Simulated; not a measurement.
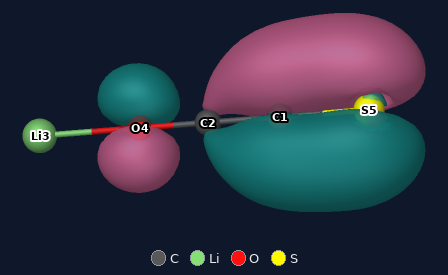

Figure 1: C₂LiOS (SMILES [Li][O][C+]=C=S) (charge +1, triplet). The HOMO (β) at ±0.1 Å⁻³ᐟ² (teal and pink are the two phases), seen from one side.

Geometry: PBE0-D3(BJ)/def2-SVP.

These are results of an electronic-structure code, isolated molecule in a Gaussian basis; Kohn-Sham density functional theory, functional PBE0, not measurements.

```yaml
atoms:
  - { symbol: C, position_ang: [0.0000, 0.0000, -1.2861] }
  - { symbol: C, position_ang: [0.0000, 0.0000, -0.0113] }
  - { symbol: Li, position_ang: [0.0000, 0.0000, 2.9674] }
  - { symbol: O, position_ang: [0.0000, 0.0000, 1.1876] }
  - { symbol: S, position_ang: [0.0000, 0.0000, -2.8575] }
```

> Describe this orbital and give its energy.

Its weight (Hirshfeld) is mainly on S5 (about 45 %), C1 (about 35 %), O4 (about 10 %) and C2 (about 5 %); π-bonding across S5–C1. It is one of a degenerate set, so its orientation is arbitrary. Its energy is −13.62 eV.

Time and hardware: the run behind this (5 atoms in its input) needed 13 s of wall time on one thread of Arm Neoverse V1. The command was `dft run input.yaml --threads 1 --pin off --max-ram 2610MiB --events-out events.jsonl --progress --plain --runs-dir runs`. The host was shared, and the program was a development build.
